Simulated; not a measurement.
# Ca: phonon dispersion

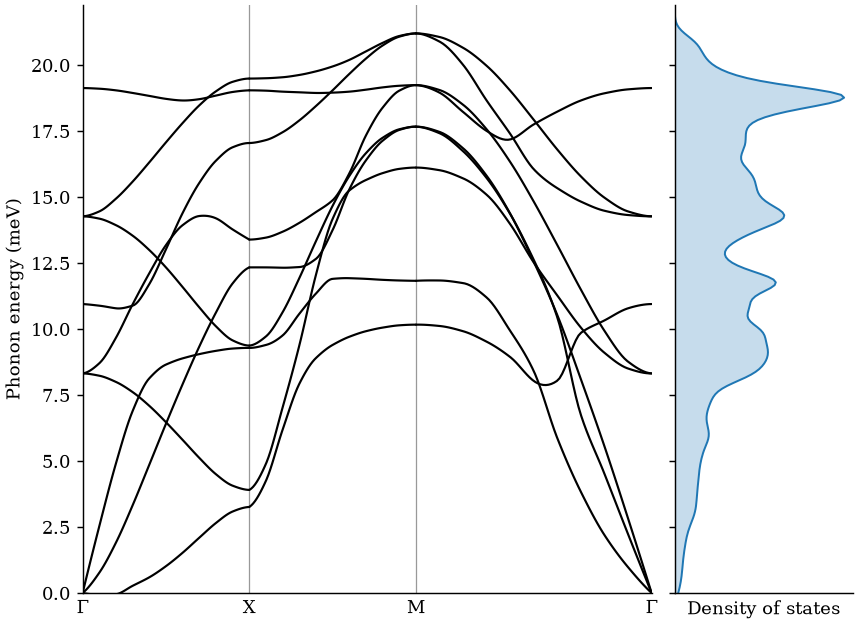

A single layer of Ca with a square cell, 5.5 Å from its lowest to its highest nuclei; a = 3.818 Å in the plane. The plot shows phonons computed with PBE by linear response on a 4 × 4 × 1 mesh of wavevectors (a plane-wave cutoff of 420 eV and 12 × 12 × 1 k-points). The density of states is smoothed a little.

The highest frequency on these lines is 21.2 meV, at M. The density of states peaks near 18.7 meV; half of all modes lie below 13.5 meV. With these modes the heat capacity at 300 K is 98 % of the Dulong–Petit value.

| point | frequencies (meV) |
| --- | --- |
| Γ | 0.0 (3×), 8.3 (2×), 10.9, 14.3 (2×), 19.1 |
| X | 3.3, 3.9, 9.3, 9.4, 12.3, 13.4, 17.0, 19.0, 19.5 |
| M | 10.2, 11.8, 16.1, 17.7 (2×), 19.2 (2×), 21.2 (2×) |

The run (DFPT phonons, PBE, Ca, 3 atoms, k-mesh 12×12×1, cutoff 420 eV, q-mesh 4×4×1) took 8.6 min on 8 threads of Arm Neoverse V2, shared host.
